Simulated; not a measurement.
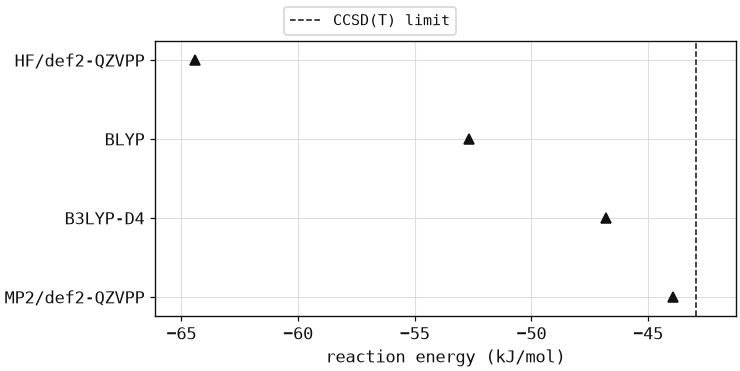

Electronic reaction energy of CH₇ClSiSn (ClC[SiH2][SnH3]) + NH₃ (N) → SnSiNH₇ (N[SiH2][SnH3]) + CH₃Cl (CCl) (SMILES in brackets) at several levels (functionals in def2-TZVPP unless a basis is named), isolated molecules at PBE0-D4 triple-zeta geometries, minima by their frequencies, no zero-point or thermal terms. The line is frozen-core CCSD(T) at the basis limit (MP2 extrapolated from triple and quadruple zeta, plus CCSD(T) less MP2 in a smaller set). No dispersion term is added to BLYP. The distance of MP2/def2-QZVPP to the limit includes basis error. Core potentials past Kr.

> Which level comes closest to the line (CCSD(T) limit), and which misses most?

Closest MP2/def2-QZVPP (−43.9 kJ/mol), against −43.0 kJ/mol; farthest HF/def2-QZVPP (−64.4 kJ/mol).

> Give the values.

```tsv
level	kJ/mol	less CCSD(T) limit
HF/def2-QZVPP	−64.4	−21.4
BLYP	−52.7	−9.7
B3LYP-D4	−46.8	−3.8
MP2/def2-QZVPP	−43.9	−1.0
CCSD(T) limit	−43.0	0.0
```

Known limits of this run: outer-core shells are correlated without core-valence functions, which makes the correlated values less sure; spin-orbit coupling is left out, and with Sn it can shift these values; one conformer of each flexible molecule.
